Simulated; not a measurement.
## Band-structure calculation, with input and output: GaB₃As₄

The run: band-structure calculation of GaB₃As₄ (8 atoms in the cell). Method and program: DFT, PBE with spin-orbit coupling, plane waves, PAW.

The structure was built on a prototype by a generator; it need not be a known phase. The geometry comes from this level: r2SCAN. Figures and captions count atoms from 1; the log counts them from 0 in places.

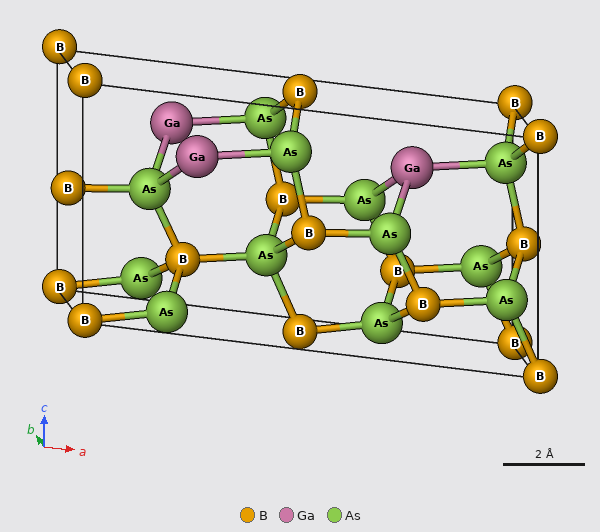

The structure as given in the input (ball-and-stick view of the cell 2 times as large as that of the calculation, set on its symmetry axes, seen slightly off an axis). Near neighbours in the crystal (not all of them lie inside the picture): B has 4 As at 2.04 to 2.18 Å; Ga has 4 As at 2.32 to 2.38 Å; As has 3 B at 2.08 to 2.16 Å and 1 Ga at 2.34 to 2.38 Å; As has 4 B at 2.12 to 2.18 Å; As has 2 B at 2.04 to 2.07 Å and 2 Ga at 2.32 Å.

**Input**
```yaml
crystal:
  lattice:
    - [5.8703052696, -1.7615067193, 0.0151732467]
    - [5.8703052696, 1.7615067193, 0.0151732467]
    - [-1.051728129, 0.0, 6.0921102734]
  atoms:
    - { symbol: B, position: [-0.0054342461, -0.0054342461, -0.0109182435] }
    - { symbol: B, position: [0.5034620709, 0.5034620709, 0.5097136169] }
    - { symbol: B, position: [0.2520433074, 0.2520433074, 0.7490806176] }
    - { symbol: Ga, position: [0.7483241496, 0.7483241496, 0.248914618] }
    - { symbol: As, position: [0.5429770661, 0.5429770661, 0.1806970301] }
    - { symbol: As, position: [0.0687423343, 0.0687423343, 0.6885304862] }
    - { symbol: As, position: [0.8150835901, 0.8150835901, 0.9120508429] }
    - { symbol: As, position: [0.3248017278, 0.3248017278, 0.4719310318] }
kpoints:
  mp_grid: { grid: [8, 8, 4] }
  band_path:
    path:
      - [0.0, 0.0, 0.0]
      - [-0.2731608359, 0.2731608359, 0.0]
      - [0.2731608359, 0.7268391641, 0.0]
      - [0.5, 0.5, 0.0]
      - [0.5, 0.5, -0.5]
      - [0.2657901663, 0.7342098337, -0.5]
      - [-0.2657901663, 0.2657901663, -0.5]
      - [0.0, 0.0, -0.5]
      - [0.0, 0.5, -0.5]
      - [0.166667, -0.414062, 0.419271]
      - [0.375, 0.375, -0.25]
    npoints: 1
hamiltonian:
  xc: pbe
scf:
  occupations: { method: fermi_dirac, width: 0.02 }
  n_extra_bands: 12
magnetization:
  noncollinear: true
  spin_orbit: true
output:
  forces: true
  stress: true
  eigenvalues: true
```

Command:
```bash
dft run input.yaml --threads 4 --pin off --max-ram 6451MiB --backend cpu --events-out ev --progress --plain --runs-dir out
```

**Log**
```
scf.n_extra_bands = 12 over 82 filled bands (N_el = 82.0): the run solves 94 bands
Engine: dft, aarch64-unknown-linux-gnu
Pseudopotentials: kind: paw_fr
Pseudopotential: B, paw_fr, valence charge 3, recommended cutoff 420 eV (normal), B.paw#standard-fr
Pseudopotential: Ga, paw_fr, valence charge 13, recommended cutoff 420 eV (normal), Ga.paw#standard-fr
Pseudopotential: As, paw_fr, valence charge 15, recommended cutoff 420 eV (normal), As.paw#standard-fr
Functional definition: PBE
  parameter kappa = 0.804
  parameter beta = 0.06672455060314922
  exchange = pbe_x(kappa = kappa, mu = beta*pi^2/3)
  correlation = pbe_c(beta = beta)
non-collinear run that drives no moment, with spin-orbit: no starting moment large enough to seed its density (crystal.atoms[].spin), no starting occupations that ask for one, no magnetisation constraint and no magnetic field, so the semilocal B_xc is pinned to zero
Crystal: 8 atoms, lattice volume = 126.048 Å³
Basis set: ecut = 420 eV, 2461 PW (Γ), exchange–correlation on 90×90×90 points (8 copies of the dense FFT grid, shifted against one another)
Bands: 94, of which v1, the nominal top of the filled ones, is band 82 counted from 1 (81 counted from 0)
Symmetry: 2 space group operations + 2 with time reversal
Magnetic group: BNS 8.33 (UNI 40), of the structure as read, at distance tolerance 5.0e-5 Å
k-points: 78 of 256 (time reversal used)
Projection manifold: j_resolved (fully-relativistic pseudo-atomic orbitals)
Non-local potential: B, projectors of the file, l = 0: 2, l = 1: 4, l = 2: 2
Non-local potential: Ga, projectors of the file, l = 0: 2, l = 1: 4, l = 2: 6, l = 3: 2
Non-local potential: As, projectors of the file, l = 0: 2, l = 1: 4, l = 2: 6, l = 3: 2
PAW form: soft (Blöchl's): semilocal exchange-correlation on the pseudo side does not see the compensation charge
PAW one-centre angular grid: B, 110 points (default); XC on 64 Gauss nodes
PAW one-centre angular grid: Ga, 590 points (default); XC on 64 Gauss nodes
PAW one-centre angular grid: As, 590 points (default); XC on 64 Gauss nodes
Initial density: superposition of atomic densities (chi_scale 0.1, normalization cell, long waves kept (reshape's long-wave potential 0.06 eV rms))
Initial wavefunctions: pseudopotential atomic-orbital guess
Functional: x = pbe(κ = 0.804, μ = 0.2195149727645171), c = pbe(β = 0.06672455060314922)
SCF iter   1: F=—  HF=-23677.184758 eV  |F-HF|=—  |Δ(HF+E_count)|=         —  Δρ=6.06e-2  dr2=5.70e0  dr2_m=0.00e0 (ungated)  ethr=3.10e-3  |M|=0.00e0 ∫|m|=0.00e0 μB  |m|>n=0.0e0 m-floor=0.0e0 τ_xc=0.0e0  β_m=0.30  ⟨swp⟩=6.0  Hψ=31901  notcnv=0
preconditioner: auto → Resta (q_TF=auto, 2.540 Å⁻¹)  ε∞=4.3  [insulator: Δε(μ)=0.891 eV  Ē_g=11.753 eV  σ=0.020 eV  W_gap=1.00  n_scr=38 (ndim 8)  ℏωp=21.4 eV  f_vac=0.000  D(μ)=0.00/eV (n_scr^D=0)  ε∞_Penn≈4.3]
spin=Noncollinear: Resta preconditioning applied to the charge; magnetization (m_x, m_y, m_z) channels mix plain (no charge-response kernel on spin).
SCF iter   2: F=—  HF=-23676.202047 eV  |F-HF|=—  |Δ(HF+E_count)|=   9.83e-1  Δρ=4.03e-2  dr2=2.40e0  dr2_m=0.00e0 (ungated)  ethr=3.10e-3  |M|=0.00e0 ∫|m|=0.00e0 μB  |m|>n=0.0e0 m-floor=0.0e0 τ_xc=0.0e0  β_m=0.55  ⟨swp⟩=2.2  Hψ=9943  notcnv=0  defer=432
SCF iter   3: F=—  HF=-23675.568111 eV  |F-HF|=—  |Δ(HF+E_count)|=   6.34e-1  Δρ=1.03e-2  dr2=1.58e-1  dr2_m=0.00e0 (ungated)  ethr=2.93e-3  |M|=0.00e0 ∫|m|=0.00e0 μB  |m|>n=0.0e0 m-floor=0.0e0 τ_xc=0.0e0  β_m=0.65  ⟨swp⟩=3.0  Hψ=10118  notcnv=0  defer=432
SCF iter   4: F=—  HF=-23675.549887 eV  |F-HF|=—  |Δ(HF+E_count)|=   1.82e-2  Δρ=3.45e-3  dr2=1.56e-2  dr2_m=0.00e0 (ungated)  ethr=1.92e-4  |M|=0.00e0 ∫|m|=0.00e0 μB  |m|>n=0.0e0 m-floor=0.0e0 τ_xc=0.0e0  β_m=0.62  ⟨swp⟩=3.0  Hψ=11272  notcnv=0  defer=432
SCF iter   5: F=—  HF=-23675.549725 eV  |F-HF|=—  |Δ(HF+E_count)|=   1.62e-4  Δρ=1.33e-3  dr2=2.34e-3  dr2_m=0.00e0 (ungated)  ethr=1.90e-5  |M|=0.00e0 ∫|m|=0.00e0 μB  |m|>n=0.0e0 m-floor=0.0e0 τ_xc=0.0e0  β_m=0.71  ⟨swp⟩=2.2  Hψ=11712  notcnv=0  defer=416
SCF iter   6: F=—  HF=-23675.551744 eV  |F-HF|=—  |Δ(HF+E_count)|=   2.02e-3  Δρ=5.83e-4  dr2=2.99e-4  dr2_m=0.00e0 (ungated)  ethr=2.86e-6  |M|=0.00e0 ∫|m|=0.00e0 μB  |m|>n=0.0e0 m-floor=0.0e0 τ_xc=0.0e0  β_m=0.70  ⟨swp⟩=2.0  Hψ=10712  notcnv=0  defer=416
SCF iter   7: F=—  HF=-23675.552012 eV  |F-HF|=—  |Δ(HF+E_count)|=   2.68e-4  Δρ=1.65e-4  dr2=2.44e-5  dr2_m=0.00e0 (ungated)  ethr=3.65e-7  |M|=0.00e0 ∫|m|=0.00e0 μB  |m|>n=0.0e0 m-floor=0.0e0 τ_xc=0.0e0  β_m=0.80  ⟨swp⟩=2.0  Hψ=13312  notcnv=0  defer=416
SCF iter   8: F=—  HF=-23675.552043 eV  |F-HF|=—  |Δ(HF+E_count)|=   3.14e-5  Δρ=3.29e-5  dr2=1.22e-6  dr2_m=0.00e0 (ungated)  ethr=2.98e-8  |M|=0.00e0 ∫|m|=0.00e0 μB  |m|>n=0.0e0 m-floor=0.0e0 τ_xc=0.0e0  β_m=0.90  ⟨swp⟩=2.0  Hψ=10354  notcnv=0  defer=416
SCF iter   9: F=—  HF=-23675.552046 eV  |F-HF|=—  |Δ(HF+E_count)|=   2.31e-6  Δρ=8.89e-6  dr2=1.61e-7  dr2_m=0.00e0 (ungated)  ethr=1.49e-9  |M|=0.00e0 ∫|m|=0.00e0 μB  |m|>n=0.0e0 m-floor=0.0e0 τ_xc=0.0e0  β_m=0.85  ⟨swp⟩=2.0  Hψ=10509  notcnv=0  defer=416
SCF iter  10: F=-23675.552046 eV  HF=-23675.552046 eV  |F-HF|=1.56e-8  |Δ(HF+E_count)|=   6.58e-8  Δρ=3.33e-6  dr2=1.49e-8  dr2_m=0.00e0 (ungated)  ethr=1.22e-10  |M|=0.00e0 ∫|m|=0.00e0 μB  |m|>n=0.0e0 m-floor=0.0e0 τ_xc=0.0e0  ⟨swp⟩=11.3  Hψ=33781  notcnv=0
SCF 1 converged in 10 iterations: F = -23675.552046 eV  dr2 = 1.49e-8
  greatest PAW one-centre occupation: 0.999 electrons in one spin orbital (limit 2), on the As atom at site 7 (counted from 0), in its partial waves of l = 2
```

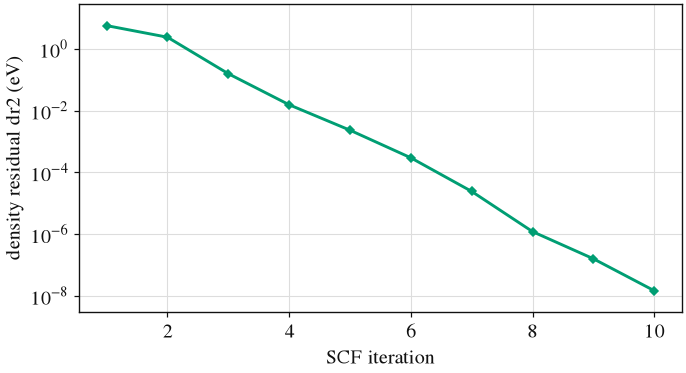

Convergence of the self-consistent field: density residual dr2 against the SCF iteration. The residual falls at every step.

```
NSCF: frozen V_eff on 11 k-points
SCF converged after 10 iterations
Magnetization: |M| = 0.0000 μB,  M = (+0.0000, +0.0000, +0.0000) μB
Absolute magnetization: 0.0000 μB (∫|m|)
  site 0: m = (+0.0000, +0.0000, +0.0000) μB, |m| = 0.0000 μB  (R = 0.86 Å)
  site 1: m = (+0.0000, +0.0000, +0.0000) μB, |m| = 0.0000 μB  (R = 0.85 Å)
  site 2: m = (+0.0000, +0.0000, +0.0000) μB, |m| = 0.0000 μB  (R = 0.84 Å)
  site 3: m = (+0.0000, +0.0000, +0.0000) μB, |m| = 0.0000 μB  (R = 0.96 Å)
  site 4: m = (+0.0000, +0.0000, +0.0000) μB, |m| = 0.0000 μB  (R = 0.89 Å)
  site 5: m = (+0.0000, +0.0000, +0.0000) μB, |m| = 0.0000 μB  (R = 0.88 Å)
  site 6: m = (+0.0000, +0.0000, +0.0000) μB, |m| = 0.0000 μB  (R = 0.86 Å)
  site 7: m = (+0.0000, +0.0000, +0.0000) μB, |m| = 0.0000 μB  (R = 0.84 Å)
Free energy (F): -23675.552046 eV
Harris-Foulkes:  -23675.552046 eV  (|F-HF|=1.56e-8)
Internal energy: -23675.552046 eV  (E = F + TS)
E sigma→0 (E₀):  -23675.552046 eV
Entropy (-TS):   -0.000000 eV (-0.000 meV/atom)
Fermi energy:    11.102357 eV
--- Per-component energies (eV) ---
  E_band       = -932.059755
  E_kinetic    = 671.360830
  E_local      = -9024.566927  (includes V_loc(G=0)·N_el)
  E_nonlocal   = -2219.070779
  E_hartree    = 4813.033998
  E_xc         = -482.041100
  E_vxc        = -489.510179  (∫ρ·V_xc dr)
  E_paw        = -9569.805813  (= ΣΔE_a)
  E_vpaw       = 503.656230  (= ΣTr[D̂ρ^β])
  E_aug_tail   = -0.000100  (compensation charges beyond the density's cutoff)
  E_ewald      = -7864.462154
  E_smearing   = -0.000000  (= −TS)
  E_closure    = 0.000000  (closes the sum)
  Σ components = -23675.552046   (vs F -23675.552046, Δ=0.00e0)
--- Forces (eV/Å), atoms counted from 1 ---
  atom   1  B      0.04376127     0.00000000    -0.00394184
  atom   2  B      0.04113935     0.00000000     0.00118393
  atom   3  B     -0.03932848    -0.00000000     0.03423623
  atom   4  Ga    -0.03964249    -0.00000000    -0.04861801
  atom   5  As    -0.18461708     0.00000000    -0.02478534
  atom   6  As    -0.01209130    -0.00000000     0.00488215
  atom   7  As     0.07390235     0.00000000    -0.15989443
  atom   8  As     0.11686756    -0.00000000     0.19693299
  max |Σ_I F_I| component: 8.83e-6 eV/Å
--- Stress (GPa, compression-positive) ---
        2.390200      -0.000000       0.059845
       -0.000000       2.207630      -0.000000
        0.059845      -0.000000       2.371764
  P = ⅓ Tr σ = 2.3232 GPa (23.232 kbar)
--- Band table (eV; the first three rows and the last of 78) ---
  k-point 0: bands = ["-26.0792", "-26.0792", "-26.0776", "-26.0776", "-25.9747", "-25.9747", "-25.9735", "-25.9735", "-25.8116", "-25.8116", "-25.8073", "-25.8073", "-25.5013", "-25.5013", "-25.4861", "-25.4861", "-25.3562", "-25.3562", "-25.3501", "-25.3501", "-25.3484", "-25.3484", "-25.2521", "-25.2521", "-25.2467", "-25.2467", "-25.2433", "-25.2433", "-25.0899", "-25.0899", "-25.0818", "-25.0818", "-25.0778", "-25.0778", "-24.7793", "-24.7793", "-24.7684", "-24.7684", "-24.7556", "-24.7556", "-4.8520", "-4.8520", "-4.8126", "-4.8126", "-4.4407", "-4.4407", "-4.4053", "-4.4053", "-4.3323", "-4.3323", "-4.3026", "-4.3026", "-1.8169", "-1.8169", "-1.5874", "-1.5874", "-1.3046", "-1.3046", "2.0444", "2.0444", "2.8690", "2.8690", "3.0884", "3.0884", "5.7276", "5.7276", "5.9416", "5.9416", "7.0788", "7.0788", "7.3370", "7.3370", "8.4506", "8.4506", "8.7748", "8.7748", "10.0530", "10.0530", "10.3897", "10.3897", "10.8545", "10.8545", "11.8218", "11.8218", "12.3103", "12.3103", "12.5173", "12.5173", "13.2749", "13.2749", "13.4308", "13.4308", "13.5020", "13.5020"]
  k-point 1: bands = ["-26.0792", "-26.0792", "-26.0776", "-26.0776", "-25.9747", "-25.9747", "-25.9735", "-25.9735", "-25.8116", "-25.8116", "-25.8073", "-25.8073", "-25.5012", "-25.5012", "-25.4861", "-25.4861", "-25.3562", "-25.3562", "-25.3501", "-25.3501", "-25.3484", "-25.3484", "-25.2521", "-25.2521", "-25.2467", "-25.2467", "-25.2433", "-25.2433", "-25.0899", "-25.0899", "-25.0818", "-25.0818", "-25.0778", "-25.0778", "-24.7793", "-24.7793", "-24.7684", "-24.7684", "-24.7556", "-24.7556", "-4.8659", "-4.8555", "-4.8111", "-4.8097", "-4.4618", "-4.4426", "-4.3523", "-4.3460", "-4.3263", "-4.3251", "-4.1483", "-4.1399", "-2.5466", "-2.5396", "-1.6403", "-1.6361", "-0.9084", "-0.9036", "2.1182", "2.1210", "2.7172", "2.7674", "4.3620", "4.3915", "4.7916", "4.8774", "7.0248", "7.0848", "7.1490", "7.1605", "7.2571", "7.2976", "7.5175", "7.5242", "8.4928", "8.4969", "8.8060", "8.8191", "9.6718", "9.7068", "10.3203", "10.3223", "12.2194", "12.2275", "12.5399", "12.5517", "12.8450", "12.8508", "13.5587", "13.5609", "13.8751", "13.9080", "14.2475", "14.2543"]
  k-point 2: bands = ["-26.0791", "-26.0791", "-26.0776", "-26.0776", "-25.9747", "-25.9747", "-25.9735", "-25.9735", "-25.8116", "-25.8116", "-25.8073", "-25.8073", "-25.5012", "-25.5012", "-25.4861", "-25.4861", "-25.3561", "-25.3561", "-25.3501", "-25.3501", "-25.3484", "-25.3484", "-25.2521", "-25.2521", "-25.2467", "-25.2467", "-25.2433", "-25.2433", "-25.0899", "-25.0899", "-25.0818", "-25.0818", "-25.0778", "-25.0778", "-24.7793", "-24.7793", "-24.7684", "-24.7684", "-24.7556", "-24.7556", "-4.8667", "-4.8667", "-4.8091", "-4.8091", "-4.4534", "-4.4534", "-4.3444", "-4.3444", "-4.3243", "-4.3243", "-3.6939", "-3.6939", "-3.3225", "-3.3225", "-1.4013", "-1.4013", "-1.0475", "-1.0475", "2.2552", "2.2552", "3.0538", "3.0538", "5.1361", "5.1361", "5.2896", "5.2896", "6.2255", "6.2255", "6.7575", "6.7575", "7.2733", "7.2733", "7.7627", "7.7627", "8.1541", "8.1541", "8.4934", "8.4934", "8.7378", "8.7378", "9.8749", "9.8749", "12.4117", "12.4117", "12.6432", "12.6432", "12.7725", "12.7725", "13.6960", "13.6960", "14.3927", "14.3927", "14.8296", "14.8296"]
  k-point 77: bands = ["-26.0792", "-26.0792", "-26.0776", "-26.0776", "-25.9747", "-25.9747", "-25.9735", "-25.9735", "-25.8116", "-25.8116", "-25.8073", "-25.8073", "-25.5013", "-25.5013", "-25.4861", "-25.4861", "-25.3561", "-25.3561", "-25.3501", "-25.3501", "-25.3484", "-25.3484", "-25.2521", "-25.2521", "-25.2467", "-25.2467", "-25.2433", "-25.2433", "-25.0899", "-25.0899", "-25.0818", "-25.0818", "-25.0778", "-25.0778", "-24.7793", "-24.7793", "-24.7684", "-24.7684", "-24.7556", "-24.7556", "-4.8631", "-4.8631", "-4.8117", "-4.8117", "-4.4494", "-4.4494", "-4.3467", "-4.3467", "-4.3250", "-4.3250", "-3.1235", "-3.1235", "-2.8965", "-2.8965", "-2.4841", "-2.4841", "-2.0105", "-2.0105", "4.0474", "4.0474", "4.3615", "4.3615", "4.7908", "4.7908", "4.8630", "4.8630", "6.5745", "6.5745", "6.8881", "6.8881", "6.9776", "6.9776", "7.1858", "7.1858", "7.6344", "7.6344", "8.0989", "8.0989", "8.7646", "8.7646", "10.2474", "10.2474", "11.9442", "11.9442", "12.2468", "12.2468", "13.1474", "13.1474", "13.5616", "13.5616", "13.7953", "13.7953", "14.3883", "14.3883"]
```

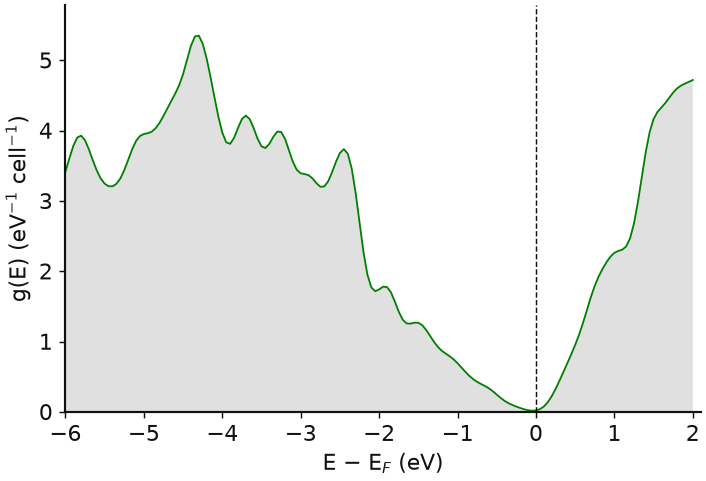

Density of states (the curve is built from the levels of the k mesh with Gaussians 0.3 eV wide, which also blur the band edges), with energies from the Fermi level. The curves stop near 2.0 eV above the Fermi level, where the computed bands end. Small ripples come from the finite k-point mesh.

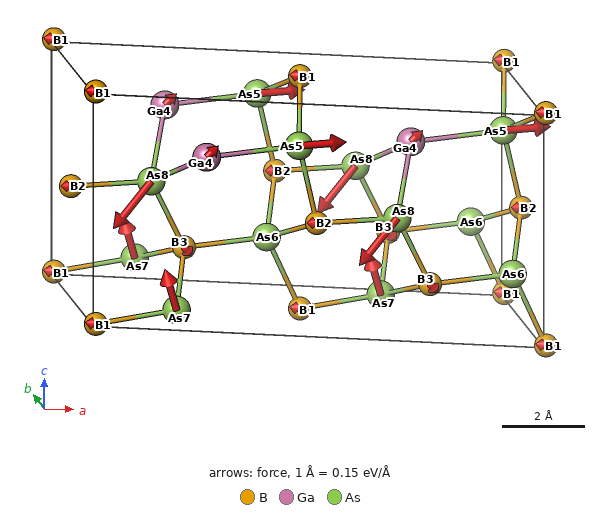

Forces on the atoms as red arrows (ball-and-stick view of the cell 2 times as large as that of the calculation, set on its symmetry axes, seen at an oblique angle; atoms are numbered from 1 in the order of the input); the smallest are left out. The largest act on As8 (0.23 eV/Å); As5 (0.19 eV/Å); As7 (0.18 eV/Å). The geometry is not a stationary point of this energy.

**Key numbers**

| quantity | value |
| --- | --- |
| outcome | converged |
| space group (tolerance 0.01 Å) | Cm (8) |
| electrons treated | 82 |
| free energy | −23675.5520 eV |
| Fermi energy | 11.102 eV |
| band gap | 0.47 eV |
| net moment of the cell | 0.00 μB |
| integrated absolute moment | 0.00 μB |
| pressure | 2.32 GPa |
| largest force (length of the vector) | 0.229 eV/Å |
| hardware | 4 threads of Arm Neoverse V2, 24 GiB of memory available, shared host |
| wall time | 92 s (CPU time 6.1 min) |
| peak memory | 2.2 GiB |
